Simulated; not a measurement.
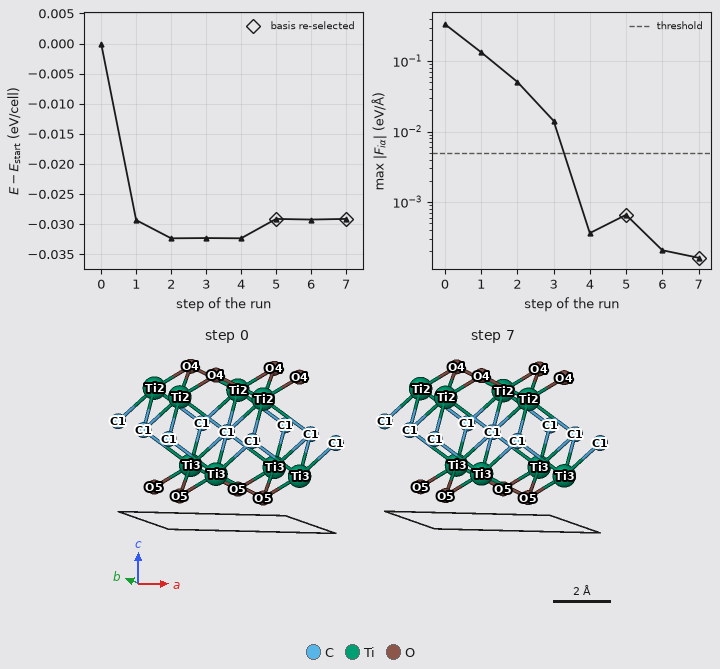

First and last geometry of a relaxation of a slab of composition Ti2CO2, with the history of the run. Style: ball-and-stick. Shown: the 2 × 2 repeat of the cell, outlined in the plane, without the vacuum, slightly off an axis.

The calculation used DFT, PBEsol, plane waves, PAW. (plane-wave cutoff 420 eV; k-point mesh 12 × 12 × 1; occupations fermi dirac; smearing width 0.02 eV; no spin polarisation; cell and atoms relaxed; force threshold 0.005 eV/Å)

**What do the curves and the structures tell?**

It converged. The largest moves, 0.016 Å, are those of O4 and O5. O4 goes along the normal (−c). By element the largest moves are O 0.016 Å, Ti 0.011 Å. C stays in place. In the plane the drawn cell goes a 6.059 → 5.999 Å (−1.0 %), b 6.059 → 5.999 Å (−1.0 %). Among the contacts that change: Ti2–Ti2 3.029 → 2.999 Å, Ti2–Ti3 3.145 → 3.117 Å, C1–Ti2 2.183 → 2.163 Å, Ti2–O4 1.970 → 1.952 Å. Over 5 accepted moves (7 points after the start) the energy falls by 29.1 meV per cell of the calculation. The largest force component goes from 0.34 to 0.00016 eV/Å. At 2 points the geometry stayed and the basis and grid were re-selected for the new cell (energy shift of 3.2 meV per cell of the calculation at most each time).

```tsv
step	E − E(0), meV/atom	largest force component, eV/Å	note
0	0.00	0.3356	
1	-5.86	0.1339	
2	-6.47	0.0508	
3	-6.46	0.0142	
4	-6.47	0.0004	
5	-5.82	0.0007	same geometry, new basis
6	-5.85	0.0002	
7	-5.82	0.0002	same geometry, new basis
```

Time and hardware: the PBEsol relaxation behind this (5 atoms in its input) took 24 s (wall time) on 4 threads of Intel Xeon Platinum 8259CL (Skylake/Cascade Lake), with a peak memory of 0.7 GiB. Launch command: `dft run input.yaml --threads 4 --pin off --max-ram 5529MiB --backend cpu --events-out ev --progress --plain --runs-dir out`. The host was shared, and the program was a development build.
